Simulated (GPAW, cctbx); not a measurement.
# Where the spherical-atom model fails for YAs

YAs, cubic, space group Fm3̄m (No. 225); a = 5.822 Å. X-ray intensities were simulated from a PBE density from GPAW (a 450 eV cutoff and 7 × 7 × 7 k-points), with known thermal motion and noise (60,000 counts for the strongest reflection, and 0.5 % on top), and then refined in cctbx with spherical atoms, as is usual. The goodness of fit tells how far the misfit exceeds the noise, for three ranges of the data; d is the spacing of the reflecting planes.

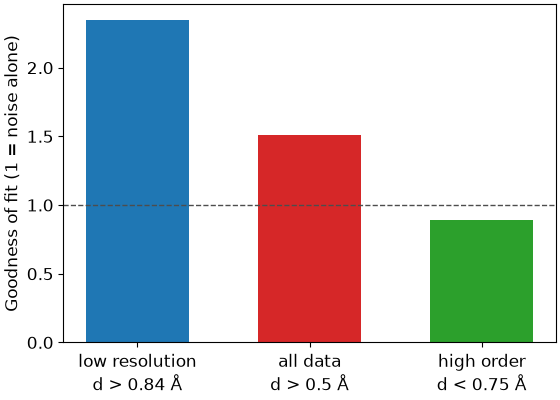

With the low-resolution data alone the goodness of fit is 2.3, with the high-order data 0.9. Electrons moved by bonding scatter mostly to low angles, and spherical atoms can't follow them there. In all three fits the displacement parameters stay within 5 % or three standard uncertainties of the true ones.

| data | unique reflections | goodness of fit | R1 (%) |
| --- | --- | --- | --- |
| low resolution | 19 | 2.35 | 0.27 |
| all data | 64 | 1.51 | 0.26 |
| high order | 39 | 0.89 | 0.22 |

The run says nothing on whether this crystal structure is the stable one.

Measured cost of the runs behind these results (YAs), on shared hosts:

| program | run | level | atoms | k-mesh | cutoff | hardware | runs | wall time |
| --- | --- | --- | --- | --- | --- | --- | --- | --- |
| GPAW | SCF and density | PBE | 2 | 7×7×7 | 450 eV | 4 MPI ranks of Arm Neoverse N1 | 1 | 8.8 s |
| cctbx | simulated reflections | – | – | – | – | 1 thread of Arm Neoverse N1 | 1 | 0.4 s |
| cctbx | refinement | – | – | – | – | 1 thread of Arm Neoverse N1 | 3 | 0.55 to 0.59 s each |

Each time is that of one step. Some steps read the files of earlier runs, which need not all be listed here.
